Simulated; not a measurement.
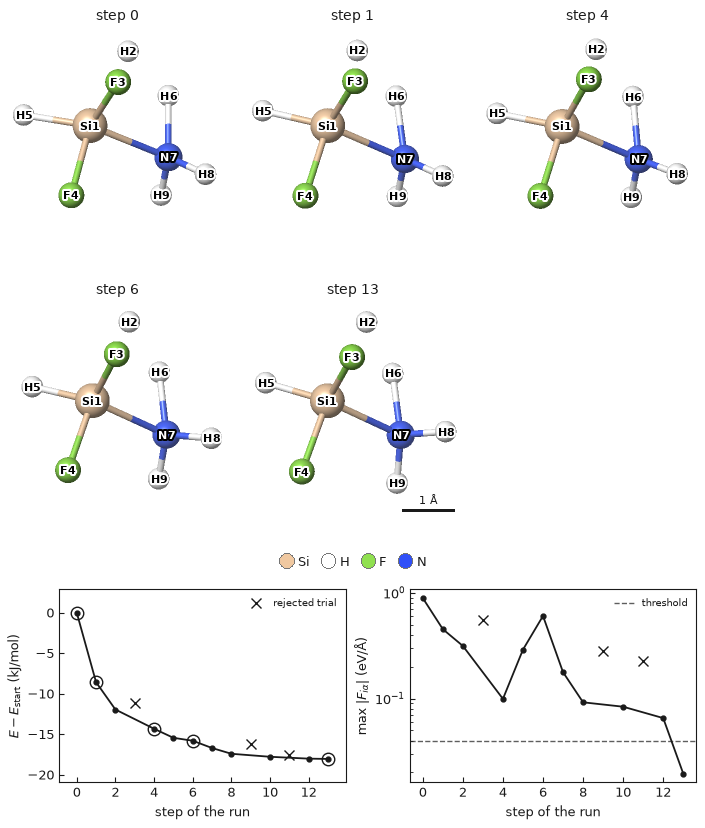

Frames of a constrained relaxation of SiNH$_{5}$F$_{2}$, marked on the history of the run. A ball-and-stick model, seen at a tilt.

The reaction that was planned forms Si1–N7, H2–H6 and breaks Si1–H2, H6–N7 (atoms numbered from 1 in input order).

Method: RKS PBE0-D4/def2-SVP.

Input
```yaml
crystal:
  periodic: [false, false, false]
  atoms:
    - {symbol: Si, position_ang: [-0.008800, 0.472500, 0.660200]}
    - {symbol: H, position_ang: [-1.754000, -0.250800, -0.051900]}
    - {symbol: F, position_ang: [-0.385500, 1.863400, -0.020300]}
    - {symbol: F, position_ang: [1.533900, 0.836300, 1.023300]}
    - {symbol: H, position_ang: [-0.425800, 0.098600, 1.979600]}
    - {symbol: H, position_ang: [-0.954200, -0.682600, -0.784300]}
    - {symbol: N, position_ang: [0.331000, -0.631400, -0.762700]}
    - {symbol: H, position_ang: [0.868200, -0.204100, -1.513400]}
    - {symbol: H, position_ang: [0.795200, -1.501800, -0.530500]}
basis:
  gaussian: {orbitals: def2-SVP}
hamiltonian: {xc: pbe0, dispersion: d4}
relax: {f_tol: 0.04, max_steps: 150, escape_saddle: false, constraints: [{distance: [0, 6]}, {distance: [1, 5]}, {distance: [0, 1]}, {distance: [5, 6]}]}
```

Run as
```bash
dft run in.yaml --threads 4 --pin off --events-out ev --progress --plain --max-ram 9574MiB
```

**What happens along the run?**

H8 moves most after the best rigid fit: 0.39 Å. Largest moves by element: H 0.39 Å, N 0.12 Å, F 0.11 Å, Si 0.07 Å. Some distances before and after: Si1–H5 1.433 → 1.471 Å, Si1–F3 1.594 → 1.613 Å, N7–H9 1.013 → 1.023 Å, Si1–F4 1.626 → 1.634 Å. Bond angles that change, for instance: H6–N7–H8 122.1° → 103.4°, H6–N7–H9 115.3° → 134.0°, H5–Si1–N7 127.7° → 116.5°. The energy falls by 18.0 kJ/mol in 10 accepted moves (13 points after the start). The largest force component left free by the constraints goes from 0.89 to 0.02 eV/Å. The line search rejected the trial steps at points 3, 9, 11 of the run, counted from 0. The run took 7.5 s on 4 threads of AMD EPYC 9R45 96-Core (shared host). From step 0 to 1: H6 moves most (0.18 Å), energy −8.58 kJ/mol. From step 1 to 4: H2 moves most (0.13 Å), energy −5.74 kJ/mol. From step 4 to 6: H8 moves most (0.24 Å), energy −1.48 kJ/mol. From step 6 to 13: H9 moves most (0.16 Å), energy −2.25 kJ/mol.
